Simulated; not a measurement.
# ZrCdF6: further runs on a relaxed guess

Aim: for this structure of ZrCdF6, locate the band edges and the effective masses and fit an equation of state.

Program: an electronic-structure code. Level of theory: DFT PBE, scalar-relativistic, plane waves, PAW. These are calculated values, not measurements.

2 further runs of the same task are left out: 1 that didn't finish, 1 set aside as unsound or not needed.

### Step 1. The system as given

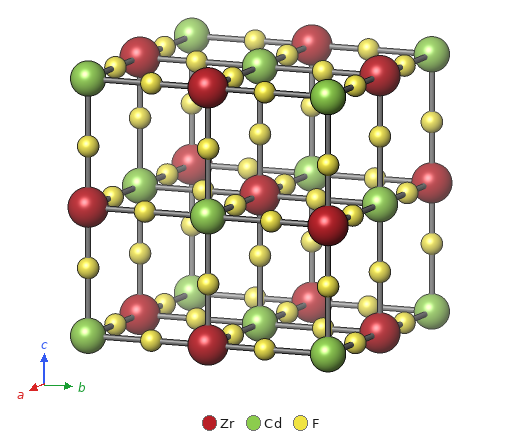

The starting structure, seen slightly off an axis (zirconium red, cadmium green, fluorine yellow). Atoms on the faces are drawn again on the opposite ones. The cell drawn here is the conventional one.

Coordinates:

```cif
data_structure
_symmetry_space_group_name_H-M 'P 1'
_symmetry_Int_Tables_number 1
_cell_length_a 6.0485
_cell_length_b 6.0485
_cell_length_c 6.0485
_cell_angle_alpha 60.000
_cell_angle_beta 60.000
_cell_angle_gamma 60.000
_cell_volume 156.47
loop_
_atom_site_label
_atom_site_type_symbol
_atom_site_fract_x
_atom_site_fract_y
_atom_site_fract_z
_atom_site_occupancy
Zr1 Zr 0.50000 0.50000 0.50000 1
Cd1 Cd 0.00000 0.00000 0.00000 1
F1 F 0.73666 0.26334 0.26334 1
F2 F 0.26334 0.73666 0.73666 1
F3 F 0.26334 0.73666 0.26334 1
F4 F 0.73666 0.26334 0.73666 1
F5 F 0.26334 0.26334 0.73666 1
F6 F 0.73666 0.73666 0.26334 1
```

The cell was relaxed beforehand at this level, from a generated guess; it needn't be the stable form of this composition. At a tolerance of 0.02 Å it has space group Fm-3m (No. 225); it has 19.56 Å³/atom, an uncorrected energy of -3.18 eV/atom over the elements and, on its mesh, gap 6.01 eV.

### Step 2. Seeking the band edges over the whole zone

input.yaml

```yaml
crystal:
  lattice:
    - [0.0, 4.2769167242, 4.2769167242]
    - [4.2769167242, 0.0, 4.2769167242]
    - [4.2769167242, 4.2769167242, 0.0]
  atoms:
    - { symbol: Zr, position: [0.5, 0.5, 0.5] }
    - { symbol: Cd, position: [0.0, 0.0, 0.0] }
    - { symbol: F, position: [0.7366601151, 0.2633398849, 0.2633398849] }
    - { symbol: F, position: [0.2633398849, 0.7366601151, 0.7366601151] }
    - { symbol: F, position: [0.2633398849, 0.7366601151, 0.2633398849] }
    - { symbol: F, position: [0.7366601151, 0.2633398849, 0.7366601151] }
    - { symbol: F, position: [0.2633398849, 0.2633398849, 0.7366601151] }
    - { symbol: F, position: [0.7366601151, 0.7366601151, 0.2633398849] }
basis:
  ecutwfc: 420
kpoints:
  mp_grid: { grid: [6, 6, 6] }
  band_path: { path: [VBM, CBM], npoints: 2 }
hamiltonian:
  xc: pbe
scf:
  occupations: { method: gaussian, width: 0.02 }
output:
  forces: false
  stress: false
  eigenvalues: true
checkpoint:
  read: start.run
  write: ck
  compress: false
  write_wavefunctions: false
  write_every: 100000
```

Command:

```bash
dft run input.yaml --threads 1 --pin off --max-ram 2048MiB --backend cpu --events-out ev --progress --plain --runs-dir out
```

Output (excerpt; [...] marks lines left out):

```text
[...]
SCF converged after 2 iterations
Free energy (F): -17297.283111 eV
[...]
E sigma→0 (E₀):  -17297.283111 eV
Fermi energy:    2.477312 eV
[...]
--- Band table (eV; the first three rows and the last of 16) ---
[...]
```

Wall time 13 s (1 thread of Intel Xeon Platinum 8259CL at 2.50GHz (Skylake/Cascade Lake), shared host); peak memory 0.49 GiB.

start.run is the saved state of the run that this one goes on from.

### Step 3. Eigenvalues a small step from each edge

Changes to input.yaml since step 2:

```diff
@@ -18,3 +18,2 @@
   mp_grid: { grid: [6, 6, 6] }
-  band_path: { path: [VBM, CBM], npoints: 2 }
 hamiltonian:
@@ -27,2 +26,35 @@
   eigenvalues: true
+  eigenstates:
+    kpoints:
+      - [0.0, 0.0, 0.5]
+      - [0.0, 0.013613849, 0.513613849]
+      - [0.0, -0.013613849, 0.486386151]
+      - [0.013613849, 0.0, 0.513613849]
+      - [-0.013613849, 0.0, 0.486386151]
+      - [0.013613849, 0.013613849, 0.5]
+      - [-0.013613849, -0.013613849, 0.5]
+      - [0.009626445, 0.009626445, 0.51925289]
+      - [-0.009626445, -0.009626445, 0.48074711]
+      - [0.009626445, 0.01925289, 0.509626445]
+      - [-0.009626445, -0.01925289, 0.490373555]
+      - [0.01925289, 0.009626445, 0.509626445]
+      - [-0.01925289, -0.009626445, 0.490373555]
+      - [0.015719918, 0.015719918, 0.515719918]
+      - [-0.015719918, -0.015719918, 0.484280082]
+      - [0.0, 0.0, 0.0]
+      - [0.0, 0.013613849, 0.013613849]
+      - [0.0, -0.013613849, -0.013613849]
+      - [0.013613849, 0.0, 0.013613849]
+      - [-0.013613849, 0.0, -0.013613849]
+      - [0.013613849, 0.013613849, 0.0]
+      - [-0.013613849, -0.013613849, 0.0]
+      - [0.009626445, 0.009626445, 0.01925289]
+      - [-0.009626445, -0.009626445, -0.01925289]
+      - [0.009626445, 0.01925289, 0.009626445]
+      - [-0.009626445, -0.01925289, -0.009626445]
+      - [0.01925289, 0.009626445, 0.009626445]
+      - [-0.01925289, -0.009626445, -0.009626445]
+      - [0.015719918, 0.015719918, 0.015719918]
+      - [-0.015719918, -0.015719918, -0.015719918]
+    e_range: [-7.509913, 7.509913]
 checkpoint:
```

Command:

```bash
dft run input.yaml --threads 1 --pin off --max-ram 2048MiB --backend cpu --events-out ev --progress --plain --runs-dir out
```

Output:

```text
[... 33 lines left out ...]
SCF 1 converged in 2 iterations: F = -17297.283111 eV  dr2 = 4.85e-9
NSCF: frozen V_eff on 30 k-points
SCF converged after 2 iterations
Free energy (F): -17297.283111 eV
Harris-Foulkes:  -17297.283111 eV  (|F-HF|=8.25e-9)
Internal energy: -17297.283111 eV  (E = F + TS)
E sigma→0 (E₀):  -17297.283111 eV
Fermi energy:    2.477312 eV
--- Per-component energies (eV) ---
  E_band       = -1145.830518
  E_kinetic    = 2073.469563
  E_local      = -10430.999093  (includes V_loc(G=0)·N_el)
  E_nonlocal   = 552.336032
  E_hartree    = 4351.169074
  E_xc         = -814.889597
  E_vxc        = -1022.704907  (∫ρ·V_xc dr)
  E_paw        = -8242.338587  (= ΣΔE_a)
  E_vpaw       = -1020.280605  (= ΣTr[D̂ρ^β])
  E_aug_tail   = 0.012496  (compensation charges beyond the density's cutoff)
  E_ewald      = -4786.042999
  E_smearing   = -0.000000  (= −TS)
  E_closure    = 0.000000  (closes the sum)
  Σ components = -17297.283111   (vs F -17297.283111, Δ=0.00e0)
--- Band table (eV; the first three rows and the last of 16) ---
  k-point 0: bands = ["-98.3926", "-59.5018", "-59.5018", "-59.5018", "-46.6952", "-25.2059", "-25.2059", "-25.2059", "-20.4038", "-20.2918", "-20.2918", "-19.4878", "-19.4878", "-19.4878", "-5.3659", "-5.3659", "-4.5727", "-4.5727", "-4.5727", "-3.8937", "-2.2223", "-2.2223", "-2.2223", "-2.2120", "-2.2120", "-2.2120", "-1.8419", "-1.8419", "-1.1823", "-1.1823", "-1.1823", "-1.1071", "-1.1071", "-1.1071", "-0.6322", "-0.6322", "-0.6322", "5.4822", "6.4345", "6.4345", "6.4345", "9.6563", "10.2471", "10.2471", "11.0210"]
  k-point 1: bands = ["-98.3926", "-59.5018", "-59.5018", "-59.5018", "-46.6952", "-25.2071", "-25.2059", "-25.2059", "-20.3815", "-20.2929", "-20.2929", "-19.5115", "-19.4870", "-19.4870", "-5.2917", "-5.2917", "-4.5630", "-4.5609", "-4.5609", "-3.7848", "-2.7122", "-2.7122", "-2.4025", "-2.2141", "-2.2141", "-2.1410", "-1.5234", "-1.5234", "-1.2594", "-1.1176", "-1.1176", "-1.0823", "-1.0227", "-1.0227", "-0.6737", "-0.6737", "-0.6590", "5.7098", "6.4254", "6.4414", "6.4414", "9.4492", "9.9854", "9.9854", "10.8330"]
  k-point 2: bands = ["-98.3926", "-59.5018", "-59.5018", "-59.5018", "-46.6952", "-25.2094", "-25.2058", "-25.2058", "-20.3330", "-20.2951", "-20.2951", "-19.5629", "-19.4853", "-19.4853", "-5.1096", "-5.1096", "-4.5432", "-4.5370", "-4.5370", "-3.4834", "-3.2749", "-3.2749", "-2.6772", "-2.2280", "-2.2280", "-2.2104", "-1.3666", "-1.3472", "-1.3472", "-1.1167", "-1.1167", "-1.0199", "-0.7868", "-0.7868", "-0.7258", "-0.6770", "-0.6770", "6.2437", "6.4195", "6.4540", "6.4540", "8.9056", "9.6027", "9.6027", "10.4081"]
  k-point 15: bands = ["-98.3926", "-59.5018", "-59.5018", "-59.5018", "-46.6952", "-25.2072", "-25.2070", "-25.2067", "-20.3668", "-20.2995", "-20.2913", "-19.5102", "-19.4913", "-19.4903", "-5.2956", "-5.2079", "-4.5557", "-4.5196", "-4.5066", "-4.0760", "-3.0786", "-2.3016", "-2.2420", "-2.0441", "-2.0176", "-1.9552", "-1.5369", "-1.4575", "-1.3892", "-1.3767", "-1.2666", "-1.1358", "-1.1103", "-0.9596", "-0.8037", "-0.7928", "-0.6998", "6.0091", "6.4494", "6.4870", "6.5204", "9.2218", "9.5597", "9.8003", "10.5969"]
```

Run time: 12 s. Hardware: 1 thread of Intel Xeon Platinum 8259CL at 2.50GHz (Skylake/Cascade Lake), shared host; peak memory 0.48 GiB.

The search puts the valence top at k = (0.000, 0.000, 0.500) and the conduction bottom at (0.000, 0.000, 0.000), 6.01 eV apart.

Effective masses from the curvature, by central differences over 0.02 1/Å, in electron masses along Cartesian directions (n/a: flat, of the wrong sign, or not an extremum):

| carrier | band | x | y | z | [110] | [101] | [011] | [111] |
| --- | --- | --- | --- | --- | --- | --- | --- | --- |
| hole | 37 | 21.45 | 21.45 | 21.45 | 2.11 | 1.77 | 1.77 | 1.03 |
| hole | 36 | 0.51 | 0.51 | 0.51 | 0.67 | 0.68 | 0.68 | 0.96 |
| electron | 38 | 0.71 | 0.71 | 0.71 | 0.71 | 0.71 | 0.71 | 0.71 |

Spin-orbit coupling is left out. With atoms this heavy it splits and remixes the bands at the edges, so these masses, of holes above all, would change.

### Step 4. Point at V/V0 = 0.97

input.yaml

```yaml
crystal:
  lattice:
    - [0.0, 4.2337125913, 4.2337125913]
    - [4.2337125913, 0.0, 4.2337125913]
    - [4.2337125913, 4.2337125913, 0.0]
  atoms:
    - { symbol: Zr, position: [0.5, 0.5, 0.5] }
    - { symbol: Cd, position: [0.0, 0.0, 0.0] }
    - { symbol: F, position: [0.7366601151, 0.2633398849, 0.2633398849] }
    - { symbol: F, position: [0.2633398849, 0.7366601151, 0.7366601151] }
    - { symbol: F, position: [0.2633398849, 0.7366601151, 0.2633398849] }
    - { symbol: F, position: [0.7366601151, 0.2633398849, 0.7366601151] }
    - { symbol: F, position: [0.2633398849, 0.2633398849, 0.7366601151] }
    - { symbol: F, position: [0.7366601151, 0.7366601151, 0.2633398849] }
basis:
  ecutwfc: 420
kpoints:
  mp_grid: { grid: [6, 6, 6] }
hamiltonian:
  xc: pbe
scf:
  occupations: { method: gaussian, width: 0.02 }
output:
  forces: true
  stress: true
  eigenvalues: true
relax:
  adjacent_minimum: "off"
  f_tol: 0.01
  max_steps: 30
```

Command:

```bash
dft run input.yaml --threads 1 --pin off --max-ram 2048MiB --backend cpu --events-out ev --progress --plain --runs-dir out
```

Output (excerpt; [...] marks lines left out):

```text
Warning: output.stress: scf.convergence.dr2_threshold = 1e-7 eV (the SCF's general default) is looser than the 8e-10 eV advised for a printed stress (1e-10 eV for each atom of the cell: 8). What an SCF threshold leaves in a stress goes as its square root, and in the free energy as the [...]
Warning: RAYON_NUM_THREADS=1 ignored (pool sized by the plan → 1); use --threads N
[...]
Pseudopotentials: kind: paw
Pseudopotential: Zr, paw, valence charge 12, recommended cutoff 420 eV (normal), Zr.paw
Pseudopotential: Cd, paw, valence charge 20, recommended cutoff 420 eV (normal), Cd.paw
Pseudopotential: F, paw, valence charge 7, recommended cutoff 420 eV (normal), F.paw
Functional definition: PBE
[...]
Crystal: 8 atoms, lattice volume = 151.773 Å³
Basis set: ecut = 420 eV, 2975 PW (Γ), exchange–correlation on 90×90×90 points (8 copies of the dense FFT grid, shifted against one another)
Bands: 45, of which v1, the nominal top of the filled ones, is band 37 counted from 1 (36 counted from 0)
Symmetry: 48 space group operations
[...]
  atom   8  F      0.00000000    -0.00000000    -0.00569187
[...]
--- Stress (GPa, compression-positive) ---
        2.130560       0.000000      -0.000000
        0.000000       2.130560       0.000000
       -0.000000       0.000000       2.130560
  P = ⅓ Tr σ = 2.1306 GPa (21.306 kbar)
--- Band table (eV; the first three rows and the last of 16) ---
[...]
--- Relaxed structure (3 steps of the walk, 3 accepted, 0 SCFs on fresh bases) ---
  F+E_penalty+E_count = -17297.25162183 eV   max|allowed force component| = 5.692e-3 eV/Å
  atoms:
    - { symbol: Zr, position: [0.49999999999999994, 0.49999999999999994, 0.49999999999999994] }
    - { symbol: Cd, position: [1.2804390344227345e-19, 2.5608780688454192e-20, -7.682634206536396e-20] }
    - { symbol: F, position: [0.737776824362723, 0.262223175637277, 0.262223175637277] }
    - { symbol: F, position: [0.26222317563727704, 0.7377768243627228, 0.7377768243627227] }
    - { symbol: F, position: [0.262223175637277, 0.737776824362723, 0.262223175637277] }
    - { symbol: F, position: [0.7377768243627228, 0.26222317563727704, 0.7377768243627227] }
    - { symbol: F, position: [0.262223175637277, 0.262223175637277, 0.737776824362723] }
    - { symbol: F, position: [0.7377768243627228, 0.7377768243627228, 0.26222317563727704] }
```

It took 16 s on 1 thread of Intel Xeon Platinum 8259CL at 2.50GHz (Skylake/Cascade Lake), shared host; peak memory 0.54 GiB.

The steps of the relaxation:

| step | E - E(step 1) (eV/cell) | largest force component (eV/Å) |
| --- | --- | --- |
| 1 | 0.0000 | 0.2691 |
| 2 | -0.0074 | 0.0058 |
| 3 | -0.0074 | 0.0057 |

Step 1 is the start.

### Step 5. Variant: occupations.method tetrahedron_uncorrected, dr2_threshold 1.0e-05, accuracy high, ecutwfc left out, width left out

input.yaml

```yaml
crystal:
  lattice:
    - [0.0, 4.2337125913, 4.2337125913]
    - [4.2337125913, 0.0, 4.2337125913]
    - [4.2337125913, 4.2337125913, 0.0]
  atoms:
    - { symbol: Zr, position: [0.5, 0.5, 0.5] }
    - { symbol: Cd, position: [0.0, 0.0, 0.0] }
    - { symbol: F, position: [0.7377768244, 0.2622231756, 0.2622231756] }
    - { symbol: F, position: [0.2622231756, 0.7377768244, 0.7377768244] }
    - { symbol: F, position: [0.2622231756, 0.7377768244, 0.2622231756] }
    - { symbol: F, position: [0.7377768244, 0.2622231756, 0.7377768244] }
    - { symbol: F, position: [0.2622231756, 0.2622231756, 0.7377768244] }
    - { symbol: F, position: [0.7377768244, 0.7377768244, 0.2622231756] }
kpoints:
  mp_grid: { grid: [6, 6, 6] }
hamiltonian:
  xc: pbe
scf:
  occupations: { method: tetrahedron_uncorrected }
  convergence: { dr2_threshold: 1.0e-05 }
output:
  forces: true
  eigenvalues: true
  stress: true
accuracy: high
```

Command:

```bash
dft run input.yaml --threads 1 --pin off --max-ram 2048MiB --backend cpu --events-out ev --progress --plain --runs-dir out
```

Output (excerpt; [...] marks lines left out):

```text
Warning: scf.convergence.dr2_threshold = 1e-5 eV is looser than this run's default, which is 1e-7 eV or tighter. The error in the forces grows as the threshold's square root, so leave the key out unless less accurate forces are enough
Warning: output.stress: scf.convergence.dr2_threshold = 1e-5 eV is looser than the 8e-10 eV advised for a printed stress (1e-10 eV for each atom of the cell: 8). What an SCF threshold leaves in a stress goes as its square root, and in the free energy as the threshold itself, and one [...]
Warning: RAYON_NUM_THREADS=1 ignored (pool sized by the plan → 1); use --threads N
[...]
[... 5 set-up lines as earlier in the session ...]
[...]
Crystal: 8 atoms, lattice volume = 151.773 Å³
Basis set: ecut = 420 eV, 2975 PW (Γ), exchange–correlation on 96×96×96 points (8 copies of the dense FFT grid, shifted against one another)
[...]
Space group: Fm-3m (ITA 225), of the structure as read, at distance tolerance 5.3e-5 Å
k-points: 16 of 216
[...]
SCF iter   1: F=—  HF=-17297.249666 eV  |F-HF|=—  |Δ(HF+E_count)|=         —  Δρ=7.74e-4  dr2=5.73e-4  ethr=1.77e-3  ⟨swp⟩=6.7  Hψ=2703  notcnv=0
[...]
SCF iter   6: F=-17297.251622 eV  HF=-17297.251622 eV  |F-HF|=2.47e-7  |Δ(HF+E_count)|=   1.25e-6  Δρ=9.73e-6  dr2=9.61e-8  ethr=8.53e-10  ⟨swp⟩=3.7  Hψ=2747  notcnv=0
[...]
SCF converged after 6 iterations
Free energy (F): -17297.251622 eV
[...]
E sigma→0 (E₀):  -17297.251622 eV
Fermi energy:    -0.131823 eV
[...]
--- Forces (eV/Å), atoms counted from 1 ---
  atom   1  Zr     0.00000000     0.00000000     0.00000000
  atom   2  Cd     0.00000000    -0.00000000    -0.00000000
  atom   3  F      0.00569882     0.00000000     0.00000000
  atom   4  F     -0.00569882    -0.00000000     0.00000000
  atom   5  F     -0.00000000     0.00569882     0.00000000
  atom   6  F      0.00000000    -0.00569882    -0.00000000
  atom   7  F     -0.00000000    -0.00000000     0.00569882
  atom   8  F      0.00000000     0.00000000    -0.00569882
[...]
--- Stress (GPa, compression-positive) ---
        2.130519      -0.000000      -0.000000
       -0.000000       2.130519       0.000000
       -0.000000       0.000000       2.130519
  P = ⅓ Tr σ = 2.1305 GPa (21.305 kbar)
--- Band table (eV; the first three rows and the last of 16) ---
[...]
```

Run time: 5.9 s. Hardware: 1 thread of Intel Xeon Platinum 8259CL at 2.50GHz (Skylake/Cascade Lake), shared host; peak memory 0.52 GiB.

| run | ending | energy change | pressure (GPa) | gap (eV) | force (eV/Å) | cycles | time |
| --- | --- | --- | --- | --- | --- | --- | --- |
| step 4 | converged | 0 | 2.1 | 6.09 | 0.01 | - | 16 s |
| variant | converged | 0.0 meV/atom (σ→0) | 2.1 | 6.09 | 0.01 | 6 | 5.9 s |

The changed input (smearing, convergence setting and accuracy level) leaves the energy the same to the digits printed.

### Step 6. The cell scaled to 1.03 of its volume

Changes to input.yaml since step 4:

```diff
@@ -2,5 +2,5 @@
   lattice:
-    - [0.0, 4.2337125913, 4.2337125913]
-    - [4.2337125913, 0.0, 4.2337125913]
-    - [4.2337125913, 4.2337125913, 0.0]
+    - [0.0, 4.3192651884, 4.3192651884]
+    - [4.3192651884, 0.0, 4.3192651884]
+    - [4.3192651884, 4.3192651884, 0.0]
   atoms:
```

Command:

```bash
dft run input.yaml --threads 1 --pin off --max-ram 2048MiB --backend cpu --events-out ev --progress --plain --runs-dir out
```

Output (excerpt; [...] marks lines left out):

```text
Warning: output.stress: scf.convergence.dr2_threshold = 1e-7 eV (the SCF's general default) is looser than the 8e-10 eV advised for a printed stress (1e-10 eV for each atom of the cell: 8). What an SCF threshold leaves in a stress goes as its square root, and in the free energy as the [...]
Warning: RAYON_NUM_THREADS=1 ignored (pool sized by the plan → 1); use --threads N
[...]
[... 5 set-up lines as earlier in the session ...]
[...]
Crystal: 8 atoms, lattice volume = 161.161 Å³
Basis set: ecut = 420 eV, 3143 PW (Γ), exchange–correlation on 90×90×90 points (8 copies of the dense FFT grid, shifted against one another)
Bands: 45, of which v1, the nominal top of the filled ones, is band 37 counted from 1 (36 counted from 0)
[... 1 set-up line as earlier in the session ...]
[...]
  atom   8  F     -0.00000000    -0.00000000     0.00403445
[...]
--- Stress (GPa, compression-positive) ---
       -1.748503       0.000000      -0.000000
       -0.000000      -1.748503      -0.000000
        0.000000      -0.000000      -1.748503
  P = ⅓ Tr σ = -1.7485 GPa (-17.485 kbar)
--- Band table (eV; the first three rows and the last of 16) ---
[...]
--- Relaxed structure (3 steps of the walk, 3 accepted, 0 SCFs on fresh bases) ---
  F+E_penalty+E_count = -17297.25617064 eV   max|allowed force component| = 4.034e-3 eV/Å
  atoms:
    - { symbol: Zr, position: [0.5000000000000001, 0.5000000000000001, 0.5000000000000001] }
    - { symbol: Cd, position: [-5.020308433005261e-20, 1.182641356475287e-33, 6.5301062176879716e-34] }
    - { symbol: F, position: [0.7354933554649328, 0.26450664453506717, 0.26450664453506717] }
    - { symbol: F, position: [0.264506644535067, 0.7354933554649329, 0.7354933554649328] }
    - { symbol: F, position: [0.26450664453506717, 0.7354933554649328, 0.26450664453506717] }
    - { symbol: F, position: [0.7354933554649329, 0.264506644535067, 0.7354933554649328] }
    - { symbol: F, position: [0.26450664453506717, 0.26450664453506717, 0.7354933554649328] }
    - { symbol: F, position: [0.7354933554649329, 0.7354933554649329, 0.264506644535067] }
```

Run time: 17 s. Hardware: 1 thread of Intel Xeon Platinum 8259CL at 2.50GHz (Skylake/Cascade Lake), shared host; peak memory 0.53 GiB.

Relaxation path:

```csv
step,E - E(step 1) (eV/cell),largest force component (eV/Å)
1,0.0000,0.2401
2,-0.0072,0.0042
3,-0.0072,0.0040
```

Step 1 is the start.

(Part 1 of 2 ends here.)
